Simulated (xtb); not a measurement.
## C3H7BrGe: frequency calculation (part 1 of 2)

C3H7BrGe, SMILES Br[CH]1C[CH2][GeH2]1, computed with GFN1-xTB (xtb 6.7.1 later snapshot).

The geometry was optimised with GFN1-xTB.

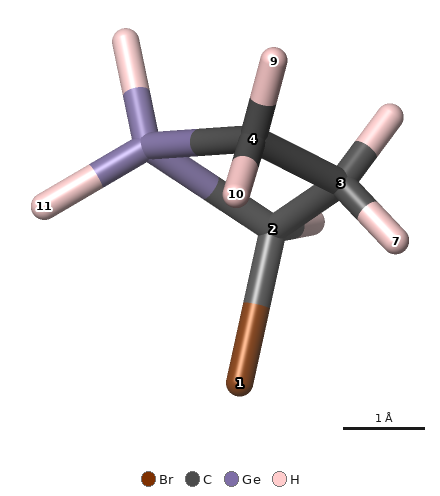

Fig. 1: The structure as given in the input (stick view, seen at a tilt; atoms are numbered from 1 in the order of the input). Sticks mark near contacts.

### The input (input.xyz)
```
12

Br    -1.91771     1.50345     0.95836
C     -1.12459    -0.17648     0.29470
C      0.21284    -0.49074     0.97517
C      1.22309     0.16788     0.00502
Ge    -0.17775     0.25072    -1.38639
H     -1.87416    -0.95606     0.41718
H      0.28989    -0.14158     2.00603
H      0.34519    -1.57824     0.98412
H      2.11967    -0.43775    -0.16057
H      1.54758     1.14976     0.36511
H     -0.52277     1.54232    -2.04277
H     -0.12128    -0.83331    -2.41596
```

### File .CHRG
```
0
```

### File .UHF
```
0
```

### File xtb.inp
```
$symmetry
   desy=0.1
$end
```

Hardware: 1 thread of Arm Neoverse V2, 24 GiB of memory available, shared host.

Run as:
```bash
xtb input.xyz --gfn 1 -I xtb.inp --hess > out.txt 2> xtb.err
```

### Log
```
* xtb version 6.7.1
   ID    Z sym.   atoms
    1   35 Br     1
    2    6 C      2-4
    3   32 Ge     5
    4    1 H      6-12

           -------------------------------------------------
          |                Calculation Setup                |
           -------------------------------------------------

          program call               : xtb input.xyz --gfn 1 -I xtb.inp --hess
          coordinate file            : input.xyz
          omp threads                :                     1

molecular fragmentation (1/2 indicates fragments):
111111121111
# atoms in fragment 1/2:    11     1
 fragment masses (1/2) :      194.61        1.01
CMA distance (Bohr)    :   5.196
constraining FC (au)   :  0.0500

           -------------------------------------------------
          |                 G F N 1 - x T B                 |
           -------------------------------------------------

      * Hamiltonian:
        H0-scaling (s, p, d)           1.850000    2.250000    2.000000
        zeta-weighting                 0.000000
      * Dispersion:
        s8                             2.400000
        a1                             0.630000
        a2                             5.000000
        s9                             0.000000
      * Repulsion:
        kExp                           1.500000
        rExp                           1.000000
      * Coulomb:
        alpha                          2.000000
        third order                    atomic
        anisotropic                    false
      * Halogen bond correction:
        rad-scale                      1.300000
        damping                        0.440000

          ...................................................
          :                      SETUP                      :
          :.................................................:
          :  # basis functions                  46          :
          :  # atomic orbitals                  44          :
          :  # shells                           26          :
          :  # electrons                        30          :
          :  # halogen bonds                     0          :
          :  max. iterations                   250          :
          :  Hamiltonian                  GFN1-xTB          :
          :  restarted?                      false          :
          :  GBSA solvation                  false          :
          :  PC potential                    false          :
          :  electronic temp.          300.0000000     K    :
          :  accuracy                    1.0000000          :
          :  -> integral cutoff          0.2500000E+02      :
          :  -> integral neglect         0.1000000E-07      :
          :  -> SCF convergence          0.1000000E-05 Eh   :
          :  -> wf. convergence          0.2000000E-04 e    :
          :  Broyden damping             0.4000000          :
          :  net charge                          0          :
          :  unpaired electrons                  0          :
          ...................................................

 iter      E             dE          RMSdq      gap      omega  full diag
   1    -15.6678501 -0.156679E+02  0.739E+00    4.50       0.0  T
   2    -15.7381663 -0.703161E-01  0.413E+00    4.56       1.0  T
   3    -15.6818177  0.563486E-01  0.223E+00    4.42       1.0  T
   4    -15.7541656 -0.723478E-01  0.445E-01    4.53       1.0  T
   5    -15.7535494  0.616121E-03  0.308E-01    4.43       1.0  T
   6    -15.7566935 -0.314407E-02  0.329E-02    4.50       1.0  T
   7    -15.7566925  0.103013E-05  0.169E-02    4.50       1.7  T
   8    -15.7566951 -0.266565E-05  0.269E-03    4.50      10.7  T
   9    -15.7566952 -0.453020E-07  0.770E-04    4.50      37.5  T
  10    -15.7566952 -0.294046E-08  0.245E-04    4.50     118.0  T
  11    -15.7566952 -0.803519E-09  0.402E-05    4.50     717.8  T
  12    -15.7566952 -0.282601E-10  0.175E-05    4.50    1648.4  T

   *** convergence criteria satisfied after 12 iterations ***

         #    Occupation            Energy/Eh            Energy/eV
      -------------------------------------------------------------
         1        2.0000           -0.7201980             -19.5976
       ...           ...                  ...                  ...
         9        2.0000           -0.4991286             -13.5820
        10        2.0000           -0.4911339             -13.3644
        11        2.0000           -0.4708433             -12.8123
        12        2.0000           -0.4623650             -12.5816
        13        2.0000           -0.4471031             -12.1663
        14        2.0000           -0.4346781             -11.8282
        15        2.0000           -0.4178122             -11.3692 (HOMO)
        16                         -0.2522871              -6.8651 (LUMO)
        17                         -0.2107364              -5.7344
        18                         -0.1983921              -5.3985
        19                         -0.1869208              -5.0864
        20                         -0.1676844              -4.5629
       ...                                ...                  ...
        44                          0.5756594              15.6645
      -------------------------------------------------------------
                  HL-Gap            0.1655252 Eh            4.5042 eV
             Fermi-level           -0.3350497 Eh           -9.1172 eV

 SCC (total)                   0 d,  0 h,  0 min,  0.010 sec
 SCC setup                      ...        0 min,  0.000 sec (  0.657%)
 Dispersion                     ...        0 min,  0.000 sec (  0.324%)
 classical contributions        ...        0 min,  0.000 sec (  0.073%)
 integral evaluation            ...        0 min,  0.002 sec ( 21.951%)
 iterations                     ...        0 min,  0.004 sec ( 36.685%)
 molecular gradient             ...        0 min,  0.004 sec ( 39.247%)
 printout                       ...        0 min,  0.000 sec (  0.971%)

         :::::::::::::::::::::::::::::::::::::::::::::::::::::
         ::                     SUMMARY                     ::
         :::::::::::::::::::::::::::::::::::::::::::::::::::::
         :: total energy             -15.620706796629 Eh    ::
         :: gradient norm              0.000041228091 Eh/a0 ::
         :: HOMO-LUMO gap              4.504168654588 eV    ::
         ::.................................................::
         :: SCC energy               -15.756695193502 Eh    ::
         :: -> electrostatic           0.016055138787 Eh    ::
         :: repulsion energy           0.140965262675 Eh    ::
         :: dispersion energy         -0.004976865802 Eh    ::
         :: halogen bond corr.         0.000000000000 Eh    ::
         :: add. restraining           0.000000000000 Eh    ::
         :: total charge              -0.000000000000 e     ::
         :::::::::::::::::::::::::::::::::::::::::::::::::::::

           -------------------------------------------------
          |                Numerical Hessian                |
           -------------------------------------------------
step length          :   0.00500
SCC accuracy         :   0.30000
Hessian scale factor :   1.00000
frozen atoms in %    :   0.00000    0
RMS gradient         :   0.00004
estimated CPU  time      0.01 min

writing file <hessian>, containing the non-mass-weighted Hessian matrix in atomic units (Eₕ/Bohr²).

 projected vibrational frequencies (cm⁻¹)
eigval :       -0.00    -0.00     0.00     0.00     0.00     0.00
eigval :       93.05   140.92   262.25   395.55   445.59   481.06
eigval :      570.16   604.69   624.59   682.28   756.78   823.47
eigval :      865.50   935.91   994.83  1042.04  1058.77  1115.20
eigval :     1180.09  1193.83  1274.74  1398.23  1446.83  2127.49
eigval :     2171.85  2957.58  2975.95  2983.32  3017.18  3030.33
           -------------------------------------------------
          |                Property Printout                |
           -------------------------------------------------

    * Orbital Energies and Occupations

         #    Occupation            Energy/Eh            Energy/eV
      -------------------------------------------------------------
         1        2.0000           -0.7201978             -19.5976
       ...           ...                  ...                  ...
         3        2.0000           -0.6374688             -17.3464
         4        2.0000           -0.6199942             -16.8709
         5        2.0000           -0.5860456             -15.9471
         6        2.0000           -0.5602206             -15.2444
         7        2.0000           -0.5422230             -14.7546
         8        2.0000           -0.5120138             -13.9326
         9        2.0000           -0.4991285             -13.5820
        10        2.0000           -0.4911339             -13.3644
        11        2.0000           -0.4708433             -12.8123
        12        2.0000           -0.4623649             -12.5816
        13        2.0000           -0.4471031             -12.1663
        14        2.0000           -0.4346781             -11.8282
        15        2.0000           -0.4178122             -11.3692 (HOMO)
        16                         -0.2522870              -6.8651 (LUMO)
        17                         -0.2107368              -5.7344
        18                         -0.1983924              -5.3985
        19                         -0.1869211              -5.0864
        20                         -0.1676846              -4.5629
        21                         -0.1473305              -4.0091
        22                         -0.1157433              -3.1495
        23                         -0.1089260              -2.9640
        24                         -0.0973526              -2.6491
        25                         -0.0955742              -2.6007
        26                         -0.0875819              -2.3832
       ...                                ...                  ...
        44                          0.5756592              15.6645
      -------------------------------------------------------------
                  HL-Gap            0.1655252 Eh            4.5042 eV
             Fermi-level           -0.3350496 Eh           -9.1172 eV

  Mulliken/CM5 charges         n(s)   n(p)   n(d)
     1     -0.05464 -0.04299   1.951  5.099  0.005
     2     -0.03017 -0.08741   1.123  2.907  0.000
     3     -0.03718 -0.13946   1.038  3.000  0.000
     4     -0.13164 -0.22301   1.068  3.063  0.000
     5      0.13649 -0.03386   1.428  2.088  0.347
     6      0.03606  0.09300   0.964  0.000  0.000
     7      0.03172  0.08666   0.968  0.000  0.000
     8      0.03312  0.08848   0.967  0.000  0.000
     9      0.04331  0.09705   0.957  0.000  0.000
    10      0.04503  0.10000   0.955  0.000  0.000
    11     -0.03117  0.03631   1.031  0.000  0.000
    12     -0.04092  0.02523   1.041  0.000  0.000

Wiberg/Mayer (AO) data.
largest (>0.10) Wiberg bond orders for each atom

 ---------------------------------------------------------------------------
     #   Z sym  total        # sym  WBO       # sym  WBO       # sym  WBO
```
